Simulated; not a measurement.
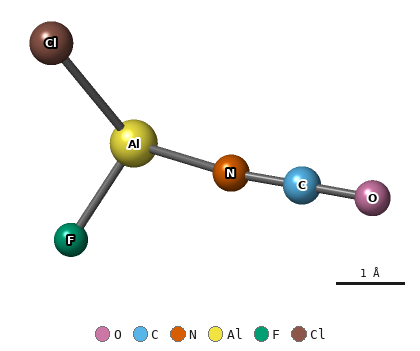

*The input geometry (ball-and-stick view, seen at a tilt). Sticks mark near contacts.*

Bond lengths as drawn: Al–Cl 2.20 Å, Al–F 1.70 Å, Al–N 1.87 Å, C–N 1.19 Å and C–O 1.19 Å.

# Run report: CAlClFNO (charge −1), single-point calculation

- system: CAlClFNO, charge −1, multiplicity 2
- method: B3LYP/def2-SVP, UKS

The geometry was optimised with wB97X-V/def2-SVP.

Input:
```yaml
crystal:
  periodic: [false, false, false]
  atoms:
    - {symbol: O, position_ang: [-1.819938, -0.310193, 2.292860]}
    - {symbol: C, position_ang: [-1.045012, -0.228255, 1.392213]}
    - {symbol: N, position_ang: [-0.277527, -0.148753, 0.484988]}
    - {symbol: Al, position_ang: [1.185029, -0.017791, -0.676666]}
    - {symbol: F, position_ang: [1.024389, -1.270772, -1.821487]}
    - {symbol: Cl, position_ang: [0.975158, 1.911765, -1.718208]}
basis:
  gaussian: {orbitals: def2-SVP}
total_charge: -1
magnetization: {spin_polarized: true, initial_magnetization: 1}
hamiltonian: {xc: {name: B3LYP}}
```

Hardware: 1 thread of Arm Neoverse V1, 24 GiB of memory available, shared host.

Command:
```bash
dft run run.yaml --threads 1 --pin off --max-ram 3480MiB --events-out events.jsonl --progress --plain --runs-dir runs
```

What the program printed:
```
Functional definition: B3LYP
  name "B3LYP"
  parameter a0 = 0.2
  parameter ax = 0.72
  parameter ac = 0.81
  exchange = (1 - a0 - ax)*slater_x + ax*b88_x + a0*exact_x
  correlation = (1 - ac)*vwn_rpa_c + ac*lyp_c
859 factors; integrals over basis functions are off by at most 5.9e-4 eV
mean field evaluation 1: about -26402.7409 eV, gradient 2.9e1 eV
mean field evaluation 2: about -26397.5090 eV, gradient 4.7e1 eV
mean field evaluation 4: about -26405.8268 eV, gradient 3.2e0 eV
mean field evaluation 8: about -26406.0138 eV, gradient 3.2e-1 eV
mean field evaluation 16: about -26406.0143 eV, gradient 2.4e-4 eV
mean field -26406.01430047 eV, -970.4031269029 hartree, gradient 6.6e-5 eV, S^2 0.750708; 0 other end points of the search recorded, 0 dependent functions left out
reference -26406.01453530 eV, -970.4031355327 hartree; 31, 30 occupied and 61, 62 virtual orbitals, 859 factors
Total energy: -26406.01453530 eV, -970.4031355327 hartree
```

Summary:

- outcome: converged
- total energy: −970.403136 hartree
- basis functions: 92
- ⟨S²⟩: 0.751
- SCF solution under orbital rotations: stable
- wall time: 6 s
- peak memory: 0.24 GiB
